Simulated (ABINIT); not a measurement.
## Geometry relaxation, with input and output: ZrB (part 1 of 2)

- system: ZrB (Cmmm, 2 atoms in the cell)
- method: Kohn-Sham DFT of a periodic cell, PBE with D3(BJ), JTH PAW PBE v2.0 (ABINIT 10.8.3)

The structure was built on a prototype by a generator; it need not be a known phase. The run did not end well.

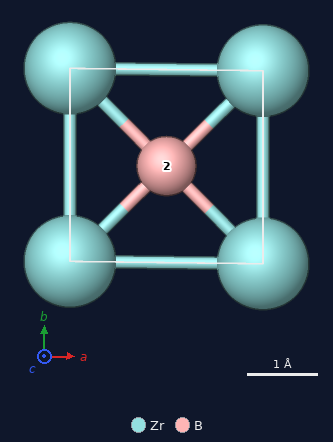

Figure 1. The starting structure (ball-and-stick view of the cell of the calculation, along the c axis; atoms are numbered from 1 in the order of the input). An atom can appear more than once, as a periodic image. Near neighbours in the periodic cell (some may lie outside the picture): Zr has 4 B at 1.96 to 1.99 Å and 4 Zr at 2.79 Å; B has 4 Zr at 1.96 to 1.99 Å.

Input:
```
pp_dirpath "./"
pseudos "Zr.GGA_PBE-JTH.xml, B.GGA_PBE-JTH.xml"

acell 2.7911091564 2.7911091564 4.01394563 Angstrom
rprim
     0.7027433719    -0.7114434294     0.0000000000
     0.7027433719     0.7114434294     0.0000000000
     0.0000000000     0.0000000000     1.0000000000
ntypat 2
znucl 40 5
natom 2
typat 1 2
chkprim 0
chksymtnons 0
tolsym 1.0e-6
xred
            0.0            0.0            1/2
            1/2            1/2            1/2

ecut 17.0
pawecutdg 34.0
pawxcdev 0
pawovlp -1
ecutsm 0.5

kptopt 1
ngkpt 8 8 5
nshiftk 1
shiftk 0.0 0.0 0.0

ixc 11
vdw_xc 7

nband 12
occopt 3
tsmear 0.05 eV

nstep 80
tolvrs 1.0e-10

iomode 3
prteig 0
prtebands 0
prtwf 0
prtden 0

ionmov 2
optcell 2
ntime 50
tolmxf 2.0e-5
dilatmx 1.08
```

Launch command:
```bash
abinit run.abi > log 2>&1
```

Output:
```
.Version 10.8.3 of ABINIT
 Symmetries : space group Cm m m (# 65); Bravais oC (1-face-center ortho.)
================================================================================
 Values of the parameters that define the memory need of the present run
     intxc =       0    ionmov =       2      iscf =      17    lmnmax =      18
     lnmax =       6     mgfft =      32  mpssoang =       3    mqgrid =    3001
     natom =       2  nloc_mem =       2    nspden =       1   nspinor =       1
    nsppol =       1      nsym =       8    n1xccc =       1    ntypat =       2
    occopt =       3   xclevel =       2
       mpw =         904          nfft =       18432          nkpt =          63
 PAW method is used; the additional fine FFT grid is defined by:
   mgfftf=        45    nfftf =     40500
================================================================================
================================================================================

--------------------------------------------------------------------------------
------------- Echo of variables that govern the present computation ------------
--------------------------------------------------------------------------------
 -outvars: echo values of preprocessed input variables --------
            acell      5.2744318931E+00  5.2744318931E+00  7.5852579250E+00 Bohr
              amu      9.12240000E+01  1.08110000E+01
          chkprim           0
      chksymtnons           0
          dilatmx      1.08000000E+00
             ecut      1.70000000E+01 Hartree
           ecutsm      5.00000000E-01 Hartree
           ionmov           2
                       outvar_i_n : Printing only first  50 k-points.
              ixc          11
                       outvar_i_n : Printing only first  50 k-points.
         kptrlatt        8    0    0      0    8    0      0    0    5
          kptrlen      3.79262896E+01
            natom           2
            nband          12
            ngfft          24      24      32
          ngfftdg          30      30      45
             nkpt          63
            nstep          80
             nsym           8
            ntime          50
           ntypat           2
                       prtocc : prtvol=0, do not print more k-points.
           occopt           3
          optcell           2
        pawecutdg      3.40000000E+01 Hartree
          pawovlp     -1.0000000000E+00
         pawxcdev           0
           prtden           0
        prtebands           0
           prteig           0
            prtwf           0
            rprim      7.0274337190E-01 -7.1144342940E-01  0.0000000000E+00
                       7.0274337190E-01  7.1144342940E-01  0.0000000000E+00
                       0.0000000000E+00  0.0000000000E+00  1.0000000000E+00
          spgroup          65
           tolmxf      2.00000000E-05
           tolsym      1.00000000E-06
           tolvrs      1.00000000E-10
           tsmear      1.83746611E-03 Hartree
            typat      1  2
           useylm           1
           vdw_xc           7
                       outvars : Printing only first  50 k-points.
           xangst      0.0000000000E+00  0.0000000000E+00  2.0069728150E+00
                       1.9614334599E+00 -7.2715484810E-18  2.0069728150E+00
            xcart      0.0000000000E+00  0.0000000000E+00  3.7926289625E+00
                       3.7065720534E+00 -1.3741235140E-17  3.7926289625E+00
             xred      0.0000000000E+00  0.0000000000E+00  5.0000000000E-01
                       5.0000000000E-01  5.0000000000E-01  5.0000000000E-01
            znucl       40.00000    5.00000

================================================================================

 chkinp: Checking input parameters for consistency.

================================================================================
== DATASET  1 ==================================================================

--- !DatasetInfo
iteration_state: {dtset: 1, }
dimensions: {natom: 2, nkpt: 63, mband: 12, nsppol: 1, nspinor: 1, nspden: 1, mpw: 904, }
cutoff_energies: {ecut:  17.0, pawecutdg:  34.0, }
electrons: {nelect:   1.50000000E+01, charge:   0.00000000E+00, occopt:   3.00000000E+00, tsmear:   1.83746611E-03, }
meta: {optdriver: 0, ionmov: 2, optcell: 2, iscf: 17, paral_kgb: 0, }
...

 Exchange-correlation functional for the present dataset will be:
  GGA: Perdew-Burke-Ernzerhof functional - ixc=11
  J.P.Perdew, K.Burke, M.Ernzerhof, PRL 77, 3865 (1996)

 Real(R)+Recip(G) space primitive vectors, cartesian coordinates (Bohr,Bohr^-1):
 R(1)=  3.7065721 -3.7524599  0.0000000  G(1)=  0.1348955 -0.1332459  0.0000000
 R(2)=  3.7065721  3.7524599  0.0000000  G(2)=  0.1348955  0.1332459  0.0000000
 R(3)=  0.0000000  0.0000000  7.5852579  G(3)=  0.0000000  0.0000000  0.1318347
 Unit cell volume ucvol=  2.1100311E+02 bohr^3
 Angles (23,13,12)=  9.00000000E+01  9.00000000E+01  9.07049568E+01 degrees

 Coarse grid specifications (used for wave-functions):

 getcut: wavevector=  0.0000  0.0000  0.0000  ngfft=  24  24  32
         ecut(hartree)=     19.829   => boxcut(ratio)=   2.10458

 Fine grid specifications (used for densities):

 getcut: wavevector=  0.0000  0.0000  0.0000  ngfft=  30  30  45
         ecut(hartree)=     39.658   => boxcut(ratio)=   2.00655

--- Pseudopotential description ------------------------------------------------
- pspini: atom type   1  psp file is ./Zr.GGA_PBE-JTH.xml
 Pseudopotential format is: paw10
 basis_size (lnmax)=  6 (lmn_size= 18), orbitals=   0   0   1   1   2   2
 Spheres core radius: rc_sph= 2.22030268
 Shapefunction is BESSEL type: shapef(r,l)=aa(1,l)*jl(q(1,l)*r)+aa(2,l)*jl(q(2,l)*r)
 Radius for shape functions =  2.22030268
 Compensation charge density is not taken into account in XC energy/potential

- pspini: atom type   2  psp file is ./B.GGA_PBE-JTH.xml
 Pseudopotential format is: paw10
 basis_size (lnmax)=  4 (lmn_size=  8), orbitals=   0   0   1   1
 Spheres core radius: rc_sph= 1.70616958
 Shapefunction is SIN type: shapef(r)=[sin(pi*r/rshp)/(pi*r/rshp)]**2
 Radius for shape functions =  1.40269776
 Compensation charge density is not taken into account in XC energy/potential

   2.96918609E+02                                ecore*ucvol(ha*bohr**3)
--------------------------------------------------------------------------------

================================================================================

=== [ionmov= 2] Broyden-Fletcher-Goldfarb-Shanno method (forces)
================================================================================

--- Iteration: ( 1/50) Internal Cycle: (1/1)
--------------------------------------------------------------------------------

---SELF-CONSISTENT-FIELD CONVERGENCE--------------------------------------------

--- !BeginCycle
iteration_state: {dtset: 1, itime: 1, icycle: 1, }
solver: {iscf: 17, nstep: 80, nline: 4, wfoptalg: 10, }
tolerances: {tolvrs: 1.00E-10, }
...

     iter   Etot(hartree)      deltaE(h)  residm     nres2
 ETOT  1  -50.258246206382    -5.026E+01 4.257E-01 1.806E+01
 ETOT  2  -50.212246478379     4.600E-02 2.820E-02 1.710E+00
 ETOT  3  -50.203333361297     8.913E-03 2.594E-02 2.702E-01
 ETOT  4  -50.201533173343     1.800E-03 6.302E-03 1.739E-02
 ETOT  5  -50.201642441257    -1.093E-04 2.819E-03 6.659E-03
 ETOT  6  -50.201598043505     4.440E-05 1.291E-03 4.050E-04
 ETOT  7  -50.201602301351    -4.258E-06 1.899E-04 3.675E-05
 ETOT  8  -50.201602191843     1.095E-07 4.231E-04 2.491E-06
 ETOT  9  -50.201602194485    -2.642E-09 9.123E-04 1.823E-08
 ETOT 10  -50.201602194686    -2.012E-10 2.167E-03 1.719E-09
 ETOT 11  -50.201602194698    -1.175E-11 1.192E-03 1.319E-10
 ETOT 12  -50.201602194697     4.121E-13 1.266E-03 7.713E-12

 At SCF step   12       nres2   =  7.71E-12 < tolvrs=  1.00E-10 =>converged.

 Cartesian components of stress tensor (hartree/bohr^3)
  sigma(1 1)= -3.77262002E-03  sigma(3 2)=  0.00000000E+00
  sigma(2 2)= -3.72218846E-03  sigma(3 1)=  0.00000000E+00
  sigma(3 3)=  1.27993914E-04  sigma(2 1)=  0.00000000E+00

--- !ResultsGS
iteration_state: {dtset: 1, itime: 1, icycle: 1, }
comment   : Summary of ground state results
lattice_vectors:
- [  3.7065721,  -3.7524599,   0.0000000, ]
- [  3.7065721,   3.7524599,   0.0000000, ]
- [  0.0000000,   0.0000000,   7.5852579, ]
lattice_lengths: [   5.27443,    5.27443,    7.58526, ]
lattice_angles: [ 90.000,  90.000,  90.705, ] # degrees, (23, 13, 12)
lattice_volume:   2.1100311E+02
convergence: {deltae:  4.121E-13, res2:  7.713E-12, residm:  1.266E-03, diffor: null, }
etotal    :  -5.02016022E+01
entropy   :   0.00000000E+00
fermie    :   3.32117192E-01
cartesian_stress_tensor: # hartree/bohr^3
- [ -3.77262002E-03,   0.00000000E+00,   0.00000000E+00, ]
- [  0.00000000E+00,  -3.72218846E-03,   0.00000000E+00, ]
- [  0.00000000E+00,   0.00000000E+00,   1.27993914E-04, ]
pressure_GPa:   7.2246E+01
xred      :
- [  0.0000E+00,   0.0000E+00,   5.0000E-01, Zr]
- [  5.0000E-01,   5.0000E-01,   5.0000E-01,  B]
cartesian_forces: # hartree/bohr
- [ -0.00000000E+00,  -0.00000000E+00,  -0.00000000E+00, ]
- [ -0.00000000E+00,  -0.00000000E+00,  -0.00000000E+00, ]
force_length_stats: {min:   0.00000000E+00, max:   0.00000000E+00, mean:   0.00000000E+00, }
...

 Integrated electronic density in atomic spheres:
 ------------------------------------------------
 Atom  Sphere_radius  Integrated_density
    1        2.22030          9.70301280
    2        1.70617          2.18261383

---OUTPUT-----------------------------------------------------------------------

 Cartesian coordinates (xcart) [bohr]
  0.00000000000000E+00  0.00000000000000E+00  3.79262896249219E+00
  3.70657205342068E+00 -1.37412351402763E-17  3.79262896249219E+00
 Reduced coordinates (xred)
  0.00000000000000E+00  0.00000000000000E+00  5.00000000000000E-01
  5.00000000000000E-01  5.00000000000000E-01  5.00000000000000E-01
 Cartesian forces (fcart) [Ha/bohr]; max,rms= 0.00000E+00 0.00000E+00 (free atoms)
 -0.00000000000000E+00 -0.00000000000000E+00 -0.00000000000000E+00
 -0.00000000000000E+00 -0.00000000000000E+00 -0.00000000000000E+00
 Gradient of E wrt nuclear positions in reduced coordinates (gred)
 -0.00000000000000E+00  0.00000000000000E+00  0.00000000000000E+00
 -0.00000000000000E+00  0.00000000000000E+00  0.00000000000000E+00
 Scale of Primitive Cell (acell) [bohr]
  5.27443189310951E+00  5.27443189310951E+00  7.58525792498437E+00
 Real space primitive translations (rprimd) [bohr]
  3.70657205342068E+00 -3.75245991417056E+00  0.00000000000000E+00
  3.70657205342068E+00  3.75245991417056E+00  0.00000000000000E+00
  0.00000000000000E+00  0.00000000000000E+00  7.58525792498437E+00
 Unitary Cell Volume (ucvol) [Bohr^3]=  2.11003110295080E+02
 Angles (23,13,12)= [degrees]
  9.00000000000000E+01  9.00000000000000E+01  9.07049567813143E+01
 Lengths [Bohr]
  5.27443189307210E+00  5.27443189307210E+00  7.58525792498437E+00
 Stress tensor in cartesian coordinates (strten) [Ha/bohr^3]
 -3.77262001703650E-03  0.00000000000000E+00  0.00000000000000E+00
  0.00000000000000E+00 -3.72218846205373E-03  0.00000000000000E+00
  0.00000000000000E+00  0.00000000000000E+00  1.27993914280996E-04
 Total energy (etotal) [Ha]= -5.02016021946974E+01

--- Iteration: ( 2/50) Internal Cycle: (1/1)
--------------------------------------------------------------------------------

---SELF-CONSISTENT-FIELD CONVERGENCE--------------------------------------------

--- !BeginCycle
iteration_state: {dtset: 1, itime: 2, icycle: 1, }
solver: {iscf: 17, nstep: 80, nline: 4, wfoptalg: 10, }
tolerances: {tolvrs: 1.00E-10, }
...

     iter   Etot(hartree)      deltaE(h)  residm     nres2
 ETOT  1  -51.596209721738    -5.160E+01 1.323E-01 9.190E+01
 ETOT  2  -50.317952180115     1.278E+00 7.205E-02 5.081E+00
 ETOT  3  -50.303747675062     1.420E-02 4.745E-02 7.314E-01
 ETOT  4  -50.305921939949    -2.174E-03 1.102E-01 1.016E-01
 ETOT  5  -50.306332187193    -4.102E-04 1.765E-02 6.674E-03
 ETOT  6  -50.306397421776    -6.523E-05 4.293E-03 1.466E-03
 ETOT  7  -50.306417027675    -1.961E-05 3.337E-03 1.669E-05
 ETOT  8  -50.306417204977    -1.773E-07 7.334E-04 2.329E-06
 ETOT  9  -50.306417237790    -3.281E-08 3.672E-03 1.031E-07
 ETOT 10  -50.306417238654    -8.636E-10 9.326E-04 9.217E-09
 ETOT 11  -50.306417238804    -1.509E-10 2.678E-03 1.213E-09
 ETOT 12  -50.306417238820    -1.528E-11 4.162E-03 5.419E-11

 At SCF step   12       nres2   =  5.42E-11 < tolvrs=  1.00E-10 =>converged.

 Cartesian components of stress tensor (hartree/bohr^3)
  sigma(1 1)= -9.15942239E-04  sigma(3 2)=  0.00000000E+00
  sigma(2 2)= -8.44062461E-04  sigma(3 1)=  0.00000000E+00
  sigma(3 3)=  1.07887062E-04  sigma(2 1)=  0.00000000E+00
```

Cost: the PBE+D3(BJ) cell relaxation behind this (2 atoms in its input) lasted 84 s of wall time on one thread of Arm Neoverse V1. The host was shared with other jobs.
